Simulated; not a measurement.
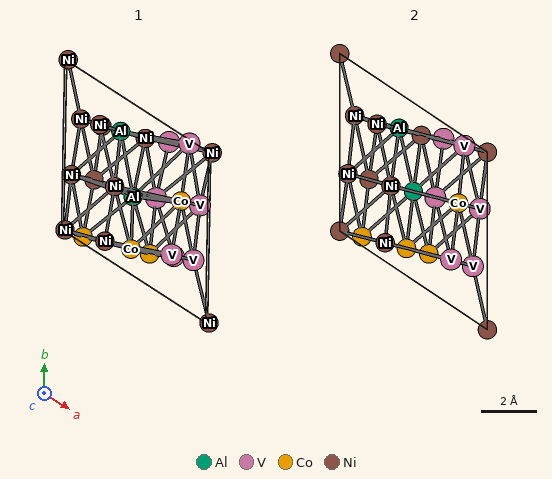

Two geometries of a crystal of AlV₃Co₂Ni₄ (a generated structure, set up in P1) (coarse preliminary run), drawn at one scale. One is the start of a relaxation, the other its converged end. A ball-and-stick model of the cell of the calculation (origin shifted), seen along the c axis.

These are results of an electronic-structure code, DFT PBEsol, scalar-relativistic, plane waves, PAW, not measurements. (plane-wave cutoff 420 eV; k-point mesh 3 × 3 × 2; occupations gaussian; smearing width 0.1 eV; mesh shifted by (0, 0, 0.5); collinear spin; cell and atoms relaxed; force threshold 0.04 eV/Å; at most 50 steps)

Which of the two is the end point?

Answer. Structure 1 is the relaxed one. Case: elements placed on the fcc lattice at random. After 6 accepted moves (7 points after the start) the energy has fallen by 1.776 eV per cell of the calculation. Largest force component: 1.6 eV/Å at the start, 0.022 eV/Å at the end. The pressure goes from −13.46 to 0.00 GPa. At 1 point the geometry stayed and the basis and grid were re-selected for the new cell (energy shift of 7.9 meV per cell of the calculation at most each time). The atom that moves furthest relative to the cell is an Al atom (0.24 Å along [−1 −2 0]). Largest moves by element: Al 0.24 Å, Co 0.20 Å, V 0.19 Å, Ni 0.12 Å. The volume changes by −7.6 %, with a 6.844 → 6.646 Å (−2.9 %), b 6.844 → 6.559 Å (−4.2 %), c 6.844 → 6.707 Å (−2.0 %), α 106.6° → 106.0°, β 106.6° → 108.4°, γ 115.4° → 113.3°. Among the contacts that change: Al–V 2.570 → 2.885 Å, Ni–V 2.632 → 2.365 Å, Co–V 2.581 → 2.325 Å, Co–V 2.596 → 2.350 Å. The space group stays P1 (No. 1). The program noted that the starting moments weren't kept. Cost: 7.4 min on 4 threads of Intel(R) Xeon(R) 6975P-C (Granite Rapids), on a shared host, peak memory 1.7 GiB.

Limits of the set-up: the k-point mesh is coarse for a cell with partly filled bands.
